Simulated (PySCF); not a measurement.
**C$_{4}$H$_{7}$BO$_{2}$Si (SMILES O[SiH2]Bc1ccoc1): density, localisation and related maps**

```yaml
atoms:
  - { symbol: O, position_ang: [-2.7451, 0.1339, 0.5180] }
  - { symbol: Si, position_ang: [-1.9755, -1.3079, 0.3354] }
  - { symbol: B, position_ang: [-0.3305, -1.1440, -0.7259] }
  - { symbol: C, position_ang: [0.7113, -0.0596, -0.4238] }
  - { symbol: C, position_ang: [0.8009, 0.8208, 0.7080] }
  - { symbol: C, position_ang: [1.8778, 1.6172, 0.5065] }
  - { symbol: O, position_ang: [2.4731, 1.3190, -0.6676] }
  - { symbol: C, position_ang: [1.7801, 0.3165, -1.2088] }
  - { symbol: H, position_ang: [-2.2663, 0.9224, 0.7557] }
  - { symbol: H, position_ang: [-1.7228, -1.8580, 1.6883] }
  - { symbol: H, position_ang: [-3.0935, -2.0779, -0.2154] }
  - { symbol: H, position_ang: [-0.0896, -1.8544, -1.6290] }
  - { symbol: H, position_ang: [0.1524, 0.8269, 1.5608] }
  - { symbol: H, position_ang: [2.3132, 2.4059, 1.0877] }
  - { symbol: H, position_ang: [2.1101, -0.0529, -2.1607] }
```

Geometry: GFN2-xTB.

Theory: PBE0/pcSseg-1, SCF density, gas phase, non-relativistic (PySCF).

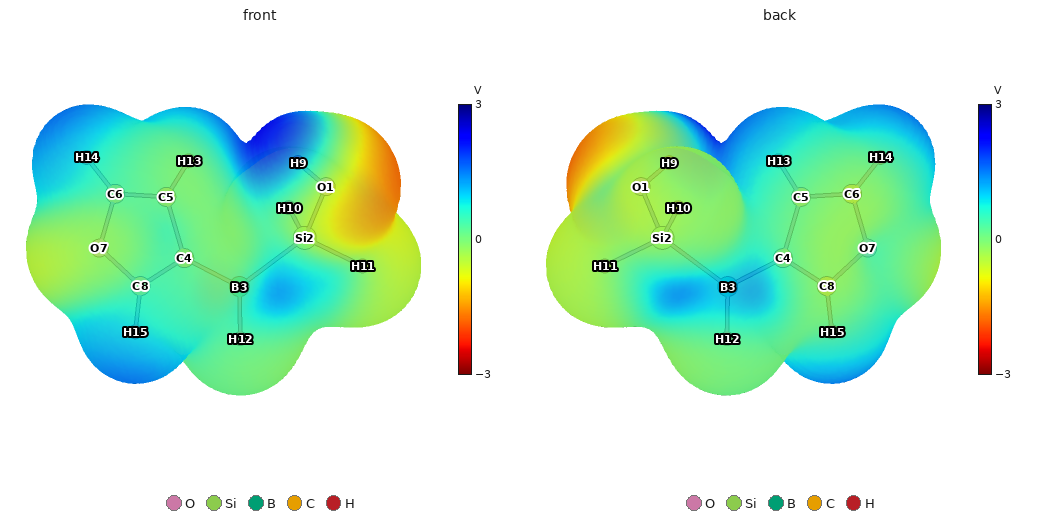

Figure 1. The molecular electrostatic potential painted on the density surface at 0.002 e/bohr³, seen from the front and from behind; red is negative and blue positive.

> Which sites attract a positive test charge, and which a negative one?

A positive charge is drawn to the negative regions and a negative charge to the positive ones. The most negative region (about −1.7 V) lies over O1, the most positive (about +2.3 V) over H9. O1 is a likely acceptor of a hydrogen bond.

> What dipole moment does the calculation give?

Its dipole moment is 3.18 D.

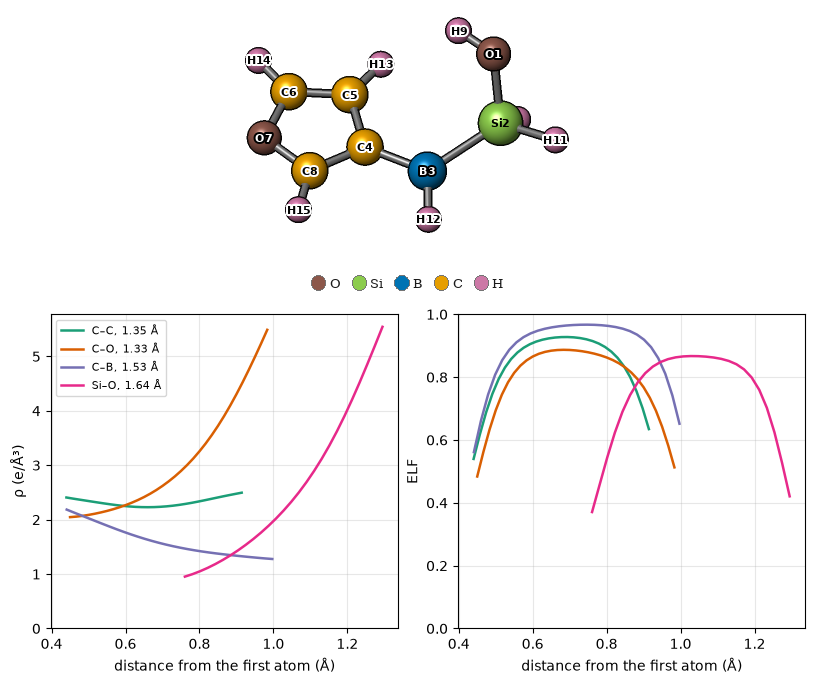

Figure 2. Electron density and ELF along straight lines between neighbouring atoms. The curves leave out the atomic cores. The structure is drawn too.

> What kind of bonding do the profiles show?

C–C (1.35 Å): ρ at the midpoint is about 2.2 e/Å³; the ELF peaks at about 0.95 between the atoms, as expected for a covalent bond.
C–O (1.33 Å): ρ at the midpoint is about 2.5 e/Å³; the ELF peaks at about 0.90 between the atoms; a shared but strongly polarised pair.
C–B (1.53 Å): ρ is about 1.5 e/Å³ halfway; the ELF peaks at about 0.95 between the atoms, as expected for a covalent bond.
Si–O (1.64 Å): the density is about 1.1 e/Å³ at the midpoint; the ELF peaks at about 0.85 between the atoms, as expected for a shared but strongly polarised pair.

Time and hardware: the PBE0/pcSseg-1 NMR shielding run behind this (15 atoms in its input) took 56 s of wall time on one thread of Arm Neoverse N1, with a peak memory of 0.8 GiB. The host was shared with other jobs, which can slow a run.
